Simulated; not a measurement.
# Nudged elastic band, with input and output: CH$_{4}$GeO$_{4}$ (part 1 of 2)

- system: CH$_{4}$GeO$_{4}$
- method: RKS PBE0/def2-SVP

The run did not end well. It belongs to a series of runs on one base structure; here: band between the two ends.

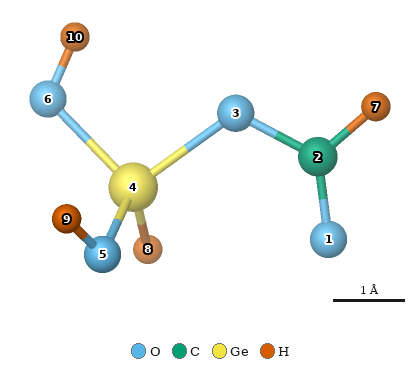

The structure as given in the input (ball-and-stick view, seen at a tilt; atoms are numbered from 1 in the order of the input). Sticks mark near contacts. Bond lengths as drawn: C–H 1.11 Å, C–O 1.20 to 1.32 Å, Ge–H 1.52 Å, Ge–O 1.75 to 1.84 Å and H–O 0.96 Å.

Outcome

| quantity | value |
| --- | --- |
| outcome | not converged |
| highest image above the start (band not converged) | 6.146 eV |
| highest image above the end | 6.335 eV |
| hardware | 2 threads of Arm Neoverse V1, 24 GiB of memory available, shared host |
| wall time | 28 min (CPU time 54 min) |
| peak memory | 0.33 GiB |

What went wrong

The run did not converge: “NEB band did not converge after 60 iterations: max|band force component| = 1.55e0 eV/Å (threshold 5.0e-2); raise `neb.max_iterations` in a new run, which can start from the last band evaluated (`neb.initial_path`, with `crystal.atoms` and `neb.final_atoms` set to its first and last images), add images, or start from endpoints closer to local minima …” Its last values aren't those of a finished run.

The input
```yaml
crystal:
  periodic: [false, false, false]
  atoms:
    - { symbol: O, position_ang: [0.247276, -2.271909, -0.44982] }
    - { symbol: C, position_ang: [1.094477, -1.594598, 0.064983] }
    - { symbol: O, position_ang: [1.009041, -0.283023, 0.232501] }
    - { symbol: Ge, position_ang: [-0.515714, 0.518349, -0.405913] }
    - { symbol: O, position_ang: [-1.880469, 0.183308, 0.639467] }
    - { symbol: O, position_ang: [-0.060098, 2.207614, -0.203953] }
    - { symbol: H, position_ang: [2.054419, -1.991683, 0.460255] }
    - { symbol: H, position_ang: [-0.829161, 0.12007, -1.836096] }
    - { symbol: H, position_ang: [-1.891063, 0.75683, 1.414949] }
    - { symbol: H, position_ang: [0.854292, 2.303942, 0.086527] }
basis:
  gaussian: { orbitals: def2-SVP }
hamiltonian:
  xc: pbe0
neb:
  order_check: false
  images: 7
  f_tol: 0.05
  max_iterations: 60
  final_atoms:
    - { symbol: O, position_ang: [0.89225707, -0.60015884, 1.30911157] }
    - { symbol: C, position_ang: [1.05417368, -1.24083772, 0.29300808] }
    - { symbol: O, position_ang: [0.47332483, -0.96884727, -0.84859807] }
    - { symbol: Ge, position_ang: [-0.63435352, 0.51718611, -0.74819831] }
    - { symbol: O, position_ang: [-1.8941446, 0.13546145, 0.41001499] }
    - { symbol: O, position_ang: [0.3817083, 1.87925185, -0.31634612] }
    - { symbol: H, position_ang: [1.7177997, -2.12850685, 0.23420879] }
    - { symbol: H, position_ang: [-1.22042432, 0.70311874, -2.13342661] }
    - { symbol: H, position_ang: [-1.50690613, -0.06093884, 1.27369172] }
    - { symbol: H, position_ang: [0.81956499, 1.71317136, 0.52943397] }
  initial_path:
    images:
      - { positions_ang: [[0.247276, -2.271909, -0.44982], [1.094477, -1.594598, 0.064983], [1.009041, -0.283023, 0.232501], [-0.515714, 0.518349, -0.405913], [-1.880469, 0.183308, 0.639467], [-0.060098, 2.207614, -0.203953], [2.054419, -1.991683, 0.460255], [-0.829161, 0.12007, -1.836096], [-1.891063, 0.75683, 1.414949], [0.854292, 2.303942, 0.086527]] }
      - { positions_ang: [[0.52545518, -2.15290164, -0.6461498], [1.13396185, -1.60861971, 0.04632582], [0.85912266, -0.38594922, 0.31704377], [-0.53586784, 0.49531034, -0.37693321], [-1.9347894, 0.33146364, 0.65832655], [0.00545114, 2.14950145, -0.31564798], [2.00745015, -2.06962926, 0.50463325], [-0.89471276, 0.03746518, -1.78337241], [-1.84590985, 0.84883681, 1.46804236], [0.76283887, 2.30342241, 0.13063164]] }
      - { positions_ang: [[0.80363436, -2.03389428, -0.8424796], [1.1734467, -1.62264142, 0.02766864], [0.70920431, -0.48887545, 0.40158653], [-0.55602168, 0.47227167, -0.34795341], [-1.98910981, 0.47961929, 0.67718611], [0.07100028, 2.0913889, -0.42734296], [1.9604813, -2.14757551, 0.54901149], [-0.96026451, -0.04513964, -1.73064881], [-1.80075669, 0.94084361, 1.52113572], [0.67138575, 2.30290282, 0.17473629]] }
      - { positions_ang: [[1.08181353, -1.91488692, -1.0388094], [1.21293155, -1.63666313, 0.00901146], [0.55928597, -0.59180167, 0.4861293], [-0.57617551, 0.44923301, -0.31897362], [-2.04343021, 0.62777493, 0.69604566], [0.13654942, 2.03327636, -0.53903794], [1.91351245, -2.22552177, 0.59338974], [-1.02581627, -0.12774446, -1.67792522], [-1.75560354, 1.03285042, 1.57422908], [0.57993262, 2.30238323, 0.21884093]] }
      - { positions_ang: [[1.35999271, -1.79587957, -1.2351392], [1.2524164, -1.65068484, -0.00964571], [0.40936762, -0.69472789, 0.57067207], [-0.59632935, 0.42619434, -0.28999382], [-2.09775061, 0.77593058, 0.71490521], [0.20209856, 1.97516381, -0.65073292], [1.8665436, -2.30346802, 0.63776798], [-1.09136803, -0.21034928, -1.62520163], [-1.71045039, 1.12485723, 1.62732244], [0.48847949, 2.30186364, 0.26294557]] }
      - { positions_ang: [[1.2430588, -1.49694939, -0.59907651], [1.20285572, -1.54822306, 0.06601773], [0.42535692, -0.76325774, 0.21585453], [-0.60583539, 0.44894228, -0.40454494], [-2.04684911, 0.6158133, 0.63868266], [0.247001, 1.95118582, -0.56713622], [1.82935762, -2.25972773, 0.53687818], [-1.1236321, 0.01801773, -1.75225787], [-1.65956432, 0.82840821, 1.53891476], [0.57125087, 2.15469057, 0.32956767]] }
      - { positions_ang: [[1.12612489, -1.1980192, 0.03698618], [1.15329504, -1.44576128, 0.14168118], [0.44134622, -0.83178758, -0.138963], [-0.61534143, 0.47169023, -0.51909607], [-1.99594761, 0.45569602, 0.5624601], [0.29190343, 1.92720783, -0.48353952], [1.79217165, -2.21598743, 0.43598839], [-1.15589618, 0.24638473, -1.87931412], [-1.60867826, 0.53195919, 1.45050708], [0.65402224, 2.0075175, 0.39618977]] }
      - { positions_ang: [[1.00919098, -0.89908902, 0.67304887], [1.10373436, -1.3432995, 0.21734463], [0.45733553, -0.90031742, -0.49378054], [-0.62484748, 0.49443817, -0.63364719], [-1.94504611, 0.29557874, 0.48623755], [0.33680587, 1.90322984, -0.39994282], [1.75498567, -2.17224714, 0.33509859], [-1.18816025, 0.47475173, -2.00637037], [-1.5577922, 0.23551018, 1.3620994], [0.73679362, 1.86034443, 0.46281187]] }
      - { positions_ang: [[0.89225707, -0.60015884, 1.30911157], [1.05417368, -1.24083772, 0.29300808], [0.47332483, -0.96884727, -0.84859807], [-0.63435352, 0.51718611, -0.74819831], [-1.8941446, 0.13546145, 0.41001499], [0.3817083, 1.87925185, -0.31634612], [1.7177997, -2.12850685, 0.23420879], [-1.22042432, 0.70311874, -2.13342661], [-1.50690613, -0.06093884, 1.27369172], [0.81956499, 1.71317136, 0.52943397]] }
```

Launch command:
```bash
dft run input.yaml --threads 2 --pin off --max-ram 3072MiB --backend cpu --events-out ev --progress --plain --runs-dir out
```

Log
```
Engine: dft, aarch64-unknown-linux-gnu
Functional definition: PBE0
  parameter a = 0.25
  parameter kappa = 0.804
  parameter beta = 0.06672455060314922
  exchange = (1 - a)*pbe_x(kappa = kappa, mu = beta*pi^2/3) + a*exact_x
  correlation = pbe_c(beta = beta)
1278 factors; integrals over basis functions are off by at most 2.8e-4 eV
mean field evaluation 1: about -65768.7533 eV, gradient 7.9e1 eV
mean field evaluation 2: about -65752.2626 eV, gradient 1.2e2 eV
mean field evaluation 4: about -65779.1603 eV, gradient 7.7e0 eV
mean field evaluation 8: about -65779.2997 eV, gradient 4.4e-1 eV
mean field evaluation 16: about -65779.3000 eV, gradient 8.1e-5 eV
mean field -65779.30004436 eV, -2417.3446898193 hartree, gradient 3.5e-5 eV, S^2 0.000000; 0 other end points of the search recorded, 0 dependent functions left out
the calculation of the forces begins
reference -65779.30006847 eV, -2417.3446907054 hartree; 37, 37 occupied and 85, 85 virtual orbitals, 1278 factors
1278 factors; integrals over basis functions are off by at most 5.1e-4 eV
mean field evaluation 32: about -65779.4892 eV, gradient 7.3e-4 eV
mean field -65779.48918388 eV, -2417.3516405685 hartree, gradient 5.6e-5 eV, S^2 0.000000; 0 other end points of the search recorded, 0 dependent functions left out
[... from here on the field's lines of each further geometry are left out, up to the last ...]
NEB iter   1: max|band force component| = 4.946e3 eV/Å  barrier→ = 772.4595 eV  barrier← = 772.6486 eV  Δτ_max = 0.1999 Å  (289 SCF iters)
NEB iter   2: max|band force component| = 4.116e2 eV/Å  barrier→ = 110.2981 eV  barrier← = 110.4872 eV  Δτ_max = 0.1974 Å  (268 SCF iters)
NEB iter   3: max|band force component| = 3.306e2 eV/Å  barrier→ = 63.2811 eV  barrier← = 63.4702 eV  Δτ_max = 0.1954 Å  (241 SCF iters)
NEB iter   4: max|band force component| = 2.489e2 eV/Å  barrier→ = 44.5916 eV  barrier← = 44.7808 eV  Δτ_max = 0.2000 Å  (233 SCF iters)
NEB iter   5: max|band force component| = 1.267e2 eV/Å  barrier→ = 23.0929 eV  barrier← = 23.2820 eV  Δτ_max = 0.2000 Å  (246 SCF iters)
NEB iter   6: max|band force component| = 6.192e1 eV/Å  barrier→ = 13.8291 eV  barrier← = 14.0183 eV  Δτ_max = 0.2000 Å  (244 SCF iters)
NEB iter   7: max|band force component| = 5.544e1 eV/Å  barrier→ = 16.2402 eV  barrier← = 16.4293 eV  Δτ_max = 0.1013 Å  (239 SCF iters)
NEB iter   8: max|band force component| = 3.900e1 eV/Å  barrier→ = 12.0142 eV  barrier← = 12.2033 eV  Δτ_max = 0.1015 Å  (222 SCF iters)
NEB iter   9: max|band force component| = 1.867e1 eV/Å  barrier→ = 8.8861 eV  barrier← = 9.0753 eV  Δτ_max = 0.2000 Å  (230 SCF iters)
NEB iter  10: max|band force component| = 7.843e0 eV/Å  barrier→ = 7.6513 eV  barrier← = 7.8404 eV  Δτ_max = 0.1993 Å  (249 SCF iters)
NEB iter  11: max|band force component| = 1.170e1 eV/Å  barrier→ = 8.6739 eV  barrier← = 8.8631 eV  Δτ_max = 0.1004 Å  (240 SCF iters)
NEB iter  12: max|band force component| = 3.742e0 eV/Å  barrier→ = 6.8326 eV  barrier← = 7.0217 eV  Δτ_max = 0.2000 Å  (219 SCF iters)
NEB iter  13: max|band force component| = 3.822e0 eV/Å  barrier→ = 6.4988 eV  barrier← = 6.6879 eV  Δτ_max = 0.1018 Å  (248 SCF iters)
NEB iter  14: max|band force component| = 2.956e0 eV/Å  barrier→ = 6.3464 eV  barrier← = 6.5356 eV  Δτ_max = 0.1983 Å  (221 SCF iters)
NEB iter  15: max|band force component| = 2.322e0 eV/Å  barrier→ = 6.5306 eV  barrier← = 6.7198 eV  Δτ_max = 0.2000 Å  (239 SCF iters)
NEB iter  16: max|band force component| = 2.587e0 eV/Å  barrier→ = 6.2478 eV  barrier← = 6.4370 eV  Δτ_max = 0.2000 Å  (234 SCF iters)
NEB iter  17: max|band force component| = 3.287e0 eV/Å  barrier→ = 6.1461 eV  barrier← = 6.3352 eV  Δτ_max = 0.2000 Å  (237 SCF iters)
NEB iter  18: max|band force component| = 3.831e0 eV/Å  barrier→ = 6.0564 eV  barrier← = 6.2455 eV  Δτ_max = 0.2000 Å  (234 SCF iters)
NEB iter  19: max|band force component| = 4.023e0 eV/Å  barrier→ = 5.9574 eV  barrier← = 6.1466 eV  Δτ_max = 0.1986 Å  (241 SCF iters)
NEB iter  20: max|band force component| = 3.906e0 eV/Å  barrier→ = 5.8528 eV  barrier← = 6.0419 eV  Δτ_max = 0.2000 Å  (232 SCF iters)
NEB iter  21: max|band force component| = 3.742e0 eV/Å  barrier→ = 5.8344 eV  barrier← = 6.0235 eV  Δτ_max = 0.2000 Å  (232 SCF iters)
NEB iter  22: max|band force component| = 3.754e0 eV/Å  barrier→ = 6.0636 eV  barrier← = 6.2528 eV  Δτ_max = 0.1970 Å  (224 SCF iters)
NEB iter  23: max|band force component| = 3.352e0 eV/Å  barrier→ = 6.8364 eV  barrier← = 7.0255 eV  Δτ_max = 0.1975 Å  (225 SCF iters)
NEB iter  24: max|band force component| = 2.633e0 eV/Å  barrier→ = 7.0739 eV  barrier← = 7.2630 eV  Δτ_max = 0.2000 Å  (229 SCF iters)
NEB iter  25: max|band force component| = 2.193e0 eV/Å  barrier→ = 6.4532 eV  barrier← = 6.6424 eV  Δτ_max = 0.2000 Å  (232 SCF iters)
NEB iter  26: max|band force component| = 2.679e0 eV/Å  barrier→ = 6.1338 eV  barrier← = 6.3229 eV  Δτ_max = 0.1002 Å  (233 SCF iters)
NEB iter  27: max|band force component| = 1.612e0 eV/Å  barrier→ = 6.0717 eV  barrier← = 6.2608 eV  Δτ_max = 0.1006 Å  (220 SCF iters)
NEB iter  28: max|band force component| = 1.265e0 eV/Å  barrier→ = 6.1505 eV  barrier← = 6.3397 eV  Δτ_max = 0.0996 Å  (217 SCF iters)
NEB iter  29: max|band force component| = 1.223e0 eV/Å  barrier→ = 6.2150 eV  barrier← = 6.4041 eV  Δτ_max = 0.1000 Å  (221 SCF iters)
NEB iter  30: max|band force component| = 8.848e-1 eV/Å  barrier→ = 6.2855 eV  barrier← = 6.4746 eV  Δτ_max = 0.2000 Å  (220 SCF iters)
NEB iter  31: max|band force component| = 1.030e0 eV/Å  barrier→ = 6.4969 eV  barrier← = 6.6860 eV  Δτ_max = 0.0998 Å  (227 SCF iters)
NEB iter  32: max|band force component| = 1.033e0 eV/Å  barrier→ = 6.5748 eV  barrier← = 6.7639 eV  Δτ_max = 0.1003 Å  (218 SCF iters)
NEB iter  33: max|band force component| = 2.407e0 eV/Å  barrier→ = 6.5733 eV  barrier← = 6.7624 eV  Δτ_max = 0.0504 Å  (216 SCF iters)
NEB iter  34: max|band force component| = 1.009e0 eV/Å  barrier→ = 6.6006 eV  barrier← = 6.7897 eV  Δτ_max = 0.1000 Å  (222 SCF iters)
NEB iter  35: max|band force component| = 1.115e0 eV/Å  barrier→ = 6.8207 eV  barrier← = 7.0099 eV  Δτ_max = 0.0502 Å  (221 SCF iters)
NEB iter  36: max|band force component| = 9.604e-1 eV/Å  barrier→ = 6.8405 eV  barrier← = 7.0296 eV  Δτ_max = 0.0250 Å  (219 SCF iters)
NEB iter  37: max|band force component| = 1.033e0 eV/Å  barrier→ = 6.8268 eV  barrier← = 7.0160 eV  Δτ_max = 0.0502 Å  (220 SCF iters)
NEB iter  38: max|band force component| = 1.167e0 eV/Å  barrier→ = 6.8531 eV  barrier← = 7.0423 eV  Δτ_max = 0.1011 Å  (220 SCF iters)
NEB iter  39: max|band force component| = 1.521e0 eV/Å  barrier→ = 6.9573 eV  barrier← = 7.1465 eV  Δτ_max = 0.2000 Å  (226 SCF iters)
NEB iter  40: max|band force component| = 2.351e0 eV/Å  barrier→ = 7.3382 eV  barrier← = 7.5273 eV  Δτ_max = 0.2000 Å  (228 SCF iters)
NEB iter  41: max|band force component| = 2.594e0 eV/Å  barrier→ = 7.3946 eV  barrier← = 7.5837 eV  Δτ_max = 0.2000 Å  (223 SCF iters)
NEB iter  42: max|band force component| = 3.007e0 eV/Å  barrier→ = 7.3312 eV  barrier← = 7.5204 eV  Δτ_max = 0.2000 Å  (223 SCF iters)
NEB iter  43: max|band force component| = 4.276e0 eV/Å  barrier→ = 7.2739 eV  barrier← = 7.4631 eV  Δτ_max = 0.1030 Å  (235 SCF iters)
NEB iter  44: max|band force component| = 3.072e0 eV/Å  barrier→ = 7.3531 eV  barrier← = 7.5423 eV  Δτ_max = 0.2000 Å  (225 SCF iters)
NEB iter  45: max|band force component| = 3.389e0 eV/Å  barrier→ = 7.4899 eV  barrier← = 7.6790 eV  Δτ_max = 0.1988 Å  (234 SCF iters)
NEB iter  46: max|band force component| = 3.694e0 eV/Å  barrier→ = 7.1063 eV  barrier← = 7.2954 eV  Δτ_max = 0.2000 Å  (242 SCF iters)
NEB iter  47: max|band force component| = 4.187e0 eV/Å  barrier→ = 6.8928 eV  barrier← = 7.0819 eV  Δτ_max = 0.2000 Å  (241 SCF iters)
NEB iter  48: max|band force component| = 4.015e0 eV/Å  barrier→ = 6.7106 eV  barrier← = 6.8997 eV  Δτ_max = 0.1990 Å  (235 SCF iters)
NEB iter  49: max|band force component| = 3.757e0 eV/Å  barrier→ = 6.8675 eV  barrier← = 7.0567 eV  Δτ_max = 0.1981 Å  (238 SCF iters)
NEB iter  50: max|band force component| = 3.544e0 eV/Å  barrier→ = 7.0944 eV  barrier← = 7.2836 eV  Δτ_max = 0.2000 Å  (239 SCF iters)
NEB iter  51: max|band force component| = 3.317e0 eV/Å  barrier→ = 7.1803 eV  barrier← = 7.3694 eV  Δτ_max = 0.2000 Å  (235 SCF iters)
NEB iter  52: max|band force component| = 3.698e0 eV/Å  barrier→ = 7.0888 eV  barrier← = 7.2780 eV  Δτ_max = 0.1007 Å  (243 SCF iters)
NEB iter  53: max|band force component| = 2.425e0 eV/Å  barrier→ = 6.8924 eV  barrier← = 7.0816 eV  Δτ_max = 0.1996 Å  (219 SCF iters)
NEB iter  54: max|band force component| = 2.008e0 eV/Å  barrier→ = 6.4820 eV  barrier← = 6.6711 eV  Δτ_max = 0.1961 Å  (225 SCF iters)
NEB iter  55: max|band force component| = 1.485e0 eV/Å  barrier→ = 6.3365 eV  barrier← = 6.5256 eV  Δτ_max = 0.1950 Å  (222 SCF iters)
NEB iter  56: max|band force component| = 1.663e0 eV/Å  barrier→ = 6.3310 eV  barrier← = 6.5201 eV  Δτ_max = 0.1976 Å  (224 SCF iters)
NEB iter  57: max|band force component| = 3.143e0 eV/Å  barrier→ = 6.2608 eV  barrier← = 6.4499 eV  Δτ_max = 0.1002 Å  (227 SCF iters)
NEB iter  58: max|band force component| = 1.656e0 eV/Å  barrier→ = 6.1697 eV  barrier← = 6.3589 eV  Δτ_max = 0.2000 Å  (217 SCF iters)
NEB iter  59: max|band force component| = 1.924e0 eV/Å  barrier→ = 6.1324 eV  barrier← = 6.3215 eV  Δτ_max = 0.1007 Å  (240 SCF iters)
the calculation of the forces begins
reference -65773.15402696 eV, -2417.1188278458 hartree; 37, 37 occupied and 85, 85 virtual orbitals, 1281 factors
these checks for a lower state are left out or cut short: starts, cluster_reference, orbital_swaps, neighbouring_geometries, increment
1278 factors; integrals over basis functions are off by at most 6.3e-4 eV
mean field -65778.98960127 eV, -2417.3332812463 hartree, gradient 1.8e-5 eV, S^2 0.000000; 0 other end points of the search recorded, 0 dependent functions left out
the calculation of the forces begins
reference -65778.98962426 eV, -2417.3332820912 hartree; 37, 37 occupied and 85, 85 virtual orbitals, 1278 factors
NEB iter  60: max|band force component| = 1.553e0 eV/Å  barrier→ = 6.1460 eV  barrier← = 6.3352 eV  Δτ_max = 0.1006 Å  (219 SCF iters)
```
